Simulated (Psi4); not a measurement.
# CH: energy and gradient calculation

System: CH, multiplicity 4.
Method: PBE0/def2-TZVPPD, UKS (Psi4 1.11).

The geometry is that of the parent species in another charge or spin state. The geometry comes from this level: PBE0-D4/def2-TZVP.

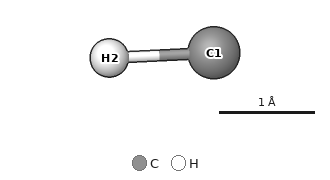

The structure (ball-and-stick view, seen at a tilt; atoms are numbered from 1 in the order of the input).

**The input (job.py)**
```python
import psi4

psi4.set_memory(2200000000)
psi4.set_num_threads(1)
psi4.core.set_output_file('output.dat', False)

with open('ch.xyz') as f:
    atoms = ''.join(f.readlines()[2:])
m = psi4.geometry('0 4\n' + atoms + 'symmetry c1')

psi4.set_options({
    'basis': 'def2-TZVPPD',
    'reference': 'uks',
    'puream': True,
    'e_convergence': 1e-09,
    'd_convergence': 1e-08,
    'scf_type': 'pk',
    'dft_radial_points': 99,
    'dft_spherical_points': 590,
    'maxiter': 100,
})

result, w = psi4.gradient("PBE0", return_wfn=True)
psi4.oeprop(w, "MULLIKEN_CHARGES", "WIBERG_LOWDIN_INDICES", "LOWDIN_CHARGES", title="PBE0")
print('gradient / Eh bohr^-1')
print(result.np.round(6))
print(f'energy = {w.energy():.10f} Eh')
```

**File ch.xyz**
```
2
CH
C      0.000000     0.000000    -0.004060
H      0.000000     0.000000     1.118400
```

Command:
```bash
python job.py
```

**The program's output**
```
gradient() will perform analytic gradient computation.

   => Loading Basis Set <=

    Name: DEF2-TZVPPD
    Role: ORBITAL
    Keyword: BASIS

         ---------------------------------------------------------
                                   SCF
                              UKS Reference
                        1 Threads,   2098 MiB Core
         ---------------------------------------------------------

  ==> Geometry <==

    Molecular point group: c1
    Full point group: C_inf_v

    Geometry (in Angstrom), charge = 0, multiplicity = 4:

       Center              X                  Y                   Z               Mass
    ------------   -----------------  -----------------  -----------------  -----------------
         C            0.000000000000     0.000000000000    -0.086966367004    12.000000000000
         H            0.000000000000     0.000000000000     1.035493632996     1.007825032230

  Running in c1 symmetry.

  Rotational constants: A = ************  B =     14.39107  C =     14.39107 [cm^-1]
  Rotational constants: A = ************  B = 431433.38845  C = 431433.38845 [MHz]
  Nuclear repulsion =    2.828664953780090

  Charge       = 0
  Multiplicity = 4
  Electrons    = 7
  Nalpha       = 5
  Nbeta        = 2

  ==> Algorithm <==

  SCF Algorithm Type is PK.
  DIIS enabled.
  MOM disabled.
  Fractional occupation disabled.
  Guess Type is SAD.
  Energy threshold   = 1.00e-09
  Density threshold  = 1.00e-08
  Integral threshold = 1.00e-12

  ==> Primary Basis <==

  Basis Set: DEF2-TZVPPD
    Blend: DEF2-TZVPPD
    Number of shells: 20
    Number of basis functions: 54
    Number of Cartesian functions: 61
    Spherical Harmonics?: true
    Max angular momentum: 3

  ==> DFT Potential <==

   => LibXC <=

    Version 7.1.2

   => Composite Functional: PBE0 <=

    PBE0 Hyb-GGA Exchange-Correlation Functional

    Deriv               =              1
    GGA                 =           TRUE
    Meta                =          FALSE

    Exchange Hybrid     =           TRUE
    MP2 Hybrid          =          FALSE

   => Exchange Functionals <=

    0.7500   Perdew, Burke & Ernzerhof

   => Exact (HF) Exchange <=

    0.2500               HF

   => Correlation Functionals <=

    1.0000   Perdew, Burke & Ernzerhof

   => LibXC Density Thresholds  <==

    XC_HYB_GGA_XC_PBEH:  1.00E-15

   => Molecular Quadrature <=

    Radial Scheme          =       TREUTLER
    Pruning Scheme         =           NONE
    Nuclear Scheme         =       TREUTLER

    Blocking Scheme        =         OCTREE
    BS radius alpha        =              1
    Pruning alpha          =              1
    Radial Points          =             99
    Spherical Points       =            590
    Total Points           =         114244
    Total Blocks           =            916
    Max Points             =            256
    Max Functions          =             54
    Weights Tolerance      =       1.00E-15

  ==> Integral Setup <==

  Using in-core PK algorithm.
   Calculation information:
      Number of atoms:                   2
      Number of AO shells:              20
      Number of primitives:             31
      Number of atomic orbitals:        61
      Number of basis functions:        54

      Integral cutoff                 1.00e-12
      Number of threads:                 1

  Performing in-core PK
  Using 2206710 doubles for integral storage.
  We computed 22155 shell quartets total.
  Whereas there are 22155 unique shell quartets.

  ==> DiskJK: Disk-Based J/K Matrices <==

    J tasked:                  Yes
    K tasked:                  Yes
    wK tasked:                  No
    Memory [MiB]:             1396
    Schwarz Cutoff:          1E-12

  Cached 100.0% of DFT collocation blocks in 0.173 [GiB].

  Minimum eigenvalue in the overlap matrix is 1.6356072605E-04.
  Reciprocal condition number of the overlap matrix is 3.2655732500E-05.
    Using symmetric orthogonalization.

  ==> Pre-Iterations <==

  SCF Guess: Superposition of Atomic Densities via on-the-fly atomic UHF (no occupation information).

   -------------------------
    Irrep   Nso     Nmo
   -------------------------
     A         54      54
   -------------------------
    Total      54      54
   -------------------------

  ==> Iterations <==

                        Total Energy        Delta E     RMS |[F,P]|

   @UKS iter SAD:   -37.94263256882871   -3.79426e+01   0.00000e+00
   @UKS iter   1:   -38.39945572241528   -4.56823e-01   3.36244e-03 DIIS/ADIIS
   @UKS iter   2:   -38.41116221383299   -1.17065e-02   1.95549e-03 DIIS/ADIIS
   @UKS iter   3:   -38.41789033257939   -6.72812e-03   2.74443e-04 DIIS/ADIIS
   @UKS iter   4:   -38.41813607733434   -2.45745e-04   9.68120e-05 DIIS
   @UKS iter   5:   -38.41816852490012   -3.24476e-05   1.71564e-05 DIIS
   @UKS iter   6:   -38.41817038808212   -1.86318e-06   3.50477e-06 DIIS
   @UKS iter   7:   -38.41817044964401   -6.15619e-08   6.60393e-07 DIIS
   @UKS iter   8:   -38.41817045120728   -1.56327e-09   5.32310e-08 DIIS
   @UKS iter   9:   -38.41817045121819   -1.09068e-11   6.56702e-09 DIIS
  Energy and wave function converged.

  ==> Post-Iterations <==

   Electrons on quadrature grid:
      Nalpha   =    5.0000000001 ; deviation = 9.966e-11
      Nbeta    =    2.0000000002 ; deviation = 1.717e-10
      Ntotal   =    7.0000000003 ; deviation = 2.714e-10

   @Spin Contamination Metric:   1.603996069E-03
   @S^2 Expected:                3.750000000E+00
   @S^2 Observed:                3.751603996E+00
   @S   Expected:                1.500000000E+00
   @S   Observed:                1.500000000E+00

    Orbital Energies [Eh]
    ---------------------

    Alpha Occupied:

       1A    -10.311122     2A     -0.687438     3A     -0.405091
       4A     -0.278297     5A     -0.278297

    Alpha Virtual:

       6A      0.021029     7A      0.092985     8A      0.164257
       9A      0.164257    10A      0.168599    11A      0.203677
      12A      0.203677    13A      0.204821    14A      0.204821
      15A      0.247814    16A      0.359363    17A      0.369079
      18A      0.369079    19A      0.419325    20A      0.664093
      21A      0.732755    22A      0.732755    23A      0.818648
      24A      0.818648    25A      0.921490    26A      1.073725
      27A      1.073725    28A      1.389963    29A      1.479904
      30A      1.499116    31A      1.499116    32A      1.679021
      33A      2.512179    34A      2.512179    35A      2.591879
      36A      2.642251    37A      2.642251    38A      2.726217
      39A      2.726217    40A      2.897412    41A      3.032205
      42A      3.032205    43A      3.065757    44A      3.065757
      45A      3.548255    46A      3.548255    47A      3.549190
      48A      3.873154    49A      3.873154    50A      4.649534
      51A      4.649534    52A      4.758627    53A      5.205229
      54A     21.949549

    Beta Occupied:

       1A    -10.261978     2A     -0.554318

    Beta Virtual:

       3A     -0.138686     4A     -0.030393     5A     -0.030393
       6A      0.051508     7A      0.137071     8A      0.206254
       9A      0.206254    10A      0.219319    11A      0.248111
      12A      0.248111    13A      0.267826    14A      0.267826
      15A      0.290804    16A      0.422297    17A      0.422297
      18A      0.437690    19A      0.455669    20A      0.708792
      21A      0.808119    22A      0.808119    23A      0.933662
      24A      0.933662    25A      1.014550    26A      1.153603
      27A      1.153603    28A      1.455750    29A      1.590728
      30A      1.607025    31A      1.607025    32A      1.739706
      33A      2.620428    34A      2.620428    35A      2.640061
      36A      2.789639    37A      2.789639    38A      2.804959
      39A      2.804959    40A      3.019492    41A      3.201583
      42A      3.201583    43A      3.233185    44A      3.233185
      45A      3.609590    46A      3.609590    47A      3.655261
      48A      3.912628    49A      3.912628    50A      4.717547
      51A      4.717547    52A      4.814288    53A      5.262593
      54A     22.010253

    Final Occupation by Irrep:
              A
    DOCC [     2 ]
    SOCC [     3 ]
    NA   [     5 ]
    NB   [     2 ]

  @UKS Final Energy:   -38.41817045121819

   => Energetics <=

    Nuclear Repulsion Energy =              2.8286649537800899
    One-Electron Energy =                 -56.6741874281951112
    Two-Electron Energy =                  19.6840144371419790
    DFT Exchange-Correlation Energy =      -4.2566624139451470
    Empirical Dispersion Energy =           0.0000000000000000
    VV10 Nonlocal Energy =                  0.0000000000000000
    Total Energy =                        -38.4181704512181881

  UHF NO Occupations:
  HONO-2 :    3  A 1.0000000
  HONO-1 :    4  A 1.0000000
  HONO-0 :    5  A 1.0000000
  LUNO+0 :    6  A 0.0008011
  LUNO+1 :    7  A 0.0000012
  LUNO+2 :    8  A 0.0000000
  LUNO+3 :    9  A 0.0000000

Computation Completed

Properties will be evaluated at   0.000000,   0.000000,   0.000000 [a0]

Properties computed using the SCF density matrix

 Multipole Moments:

 ------------------------------------------------------------------------------------
     Multipole            Electronic (a.u.)      Nuclear  (a.u.)        Total (a.u.)
 ------------------------------------------------------------------------------------

 L = 1.  Multiply by 2.5417464519 to convert [e a0] to [Debye]
 Dipole X            :          0.0000000            0.0000000            0.0000000
 Dipole Y            :         -0.0000000            0.0000000           -0.0000000
 Dipole Z            :         -0.7052157            0.9707437            0.2655280
 Magnitude           :                                                    0.2655280

 ------------------------------------------------------------------------------------

	total time  =         10 seconds =       0.17 minutes

         ------------------------------------------------------------
                                   SCF GRAD
         ------------------------------------------------------------

  ==> Geometry <==

    Molecular point group: c1
    Full point group: C_inf_v

    Geometry (in Angstrom), charge = 0, multiplicity = 4:

       Center              X                  Y                   Z               Mass
    ------------   -----------------  -----------------  -----------------  -----------------
         C            0.000000000000     0.000000000000    -0.086966367004    12.000000000000
         H            0.000000000000     0.000000000000     1.035493632996     1.007825032230

  Nuclear repulsion =    2.828664953780090

  ==> Basis Set <==

  Basis Set: DEF2-TZVPPD
    Blend: DEF2-TZVPPD
    Number of shells: 20
    Number of basis functions: 54
    Number of Cartesian functions: 61
    Spherical Harmonics?: true
    Max angular momentum: 3

  ==> DirectJKGrad: Integral-Direct SCF Gradients <==

    Gradient:                    1
    J tasked:                  Yes
    K tasked:                  Yes
    wK tasked:                  No
    Integrals threads:           1
    Schwarz Cutoff:          1E-12

  ==> DFT Potential <==

   => LibXC <=

    Version 7.1.2

   => Composite Functional: PBE0 <=

    PBE0 Hyb-GGA Exchange-Correlation Functional

    Deriv               =              1
    GGA                 =           TRUE
    Meta                =          FALSE

    Exchange Hybrid     =           TRUE
    MP2 Hybrid          =          FALSE

   => Exchange Functionals <=

    0.7500   Perdew, Burke & Ernzerhof

   => Exact (HF) Exchange <=

    0.2500               HF

   => Correlation Functionals <=

    1.0000   Perdew, Burke & Ernzerhof

   => LibXC Density Thresholds  <==

    XC_HYB_GGA_XC_PBEH:  1.00E-15

   => Molecular Quadrature <=

    Radial Scheme          =       TREUTLER
    Pruning Scheme         =           NONE
    Nuclear Scheme         =       TREUTLER

    Blocking Scheme        =         OCTREE
    BS radius alpha        =              1
    Pruning alpha          =              1
    Radial Points          =             99
    Spherical Points       =            590
    Total Points           =         114244
    Total Blocks           =            916
    Max Points             =            256
    Max Functions          =             54
    Weights Tolerance      =       1.00E-15

  -Total Gradient:
     Atom            X                  Y                   Z
    ------   -----------------  -----------------  -----------------
       1        0.000000000000    -0.000000000000    -0.019640829033
       2       -0.000000000000     0.000000000000     0.019640849589

	total time  =          3 seconds =       0.05 minutes

Properties will be evaluated at   0.000000,   0.000000,   0.000000 [a0]

Properties computed using the PBE0 density matrix

  Mulliken Charges: (a.u.)
   Center  Symbol    Alpha    Beta     Spin     Total
       1     C     4.48753  1.63887  2.84866 -0.12640
       2     H     0.51247  0.36113  0.15134  0.12640

   Total alpha =  5.00000, Total beta =  2.00000, Total charge = -0.00000

  Lowdin Charges: (a.u.)
   Center  Symbol    Alpha    Beta     Spin     Total
       1     C     4.22100  1.56980  2.65120  0.20920
       2     H     0.77900  0.43020  0.34880 -0.20920

  Total alpha =  5.00000, Total beta =  2.00000, Total charge = -0.00000

  Wiberg Bond Indices using Orthogonal Lowdin Orbitals:

  Total Bond Index:
  Irrep: 1 Size: 2 x 2

                 1                   2

    1     0.00000000000000     1.57678230464778
    2     1.57678230464778     0.00000000000000

  Alpha Contribution:
  Irrep: 1 Size: 2 x 2

                 1                   2

    1     0.00000000000000     1.08084509747792
    2     1.08084509747792     0.00000000000000

  Beta Contribution:
  Irrep: 1 Size: 2 x 2

                 1                   2

    1     0.00000000000000     0.49593720716986
    2     0.49593720716986     0.00000000000000

  Atomic Valences:

 #  #
 Irrep: 1
      1:    1.576782304647776
      2:    1.576782304647776
```

**Standard output**
```
gradient / Eh bohr^-1
[[ 0.       -0.       -0.019641]
 [-0.        0.        0.019641]]
energy = -38.4181704512 Eh
```

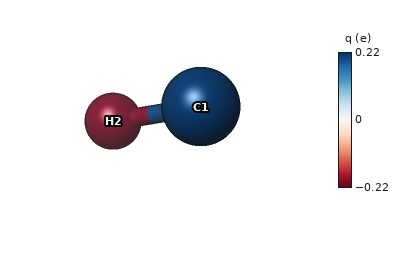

Löwdin charges, as the colour of each atom (ball-and-stick view, seen at a tilt; atoms are numbered from 1 in the order of the input). By element: C +0.21 and H −0.21 e.

**Key numbers**

| quantity | value |
| --- | --- |
| outcome | converged |
| total energy | −38.418170 hartree |
| basis functions | 54 |
| largest force | 1.010 eV/Å |
| ⟨S²⟩ | 3.752 |
| dipole moment | 0.67 D |
| hardware | 1 thread of Intel Xeon @ 2.50GHz (Skylake/Cascade Lake), 189 GiB of memory available, shared host |
| wall time | 17 s |
| peak memory | 0.4 GiB |
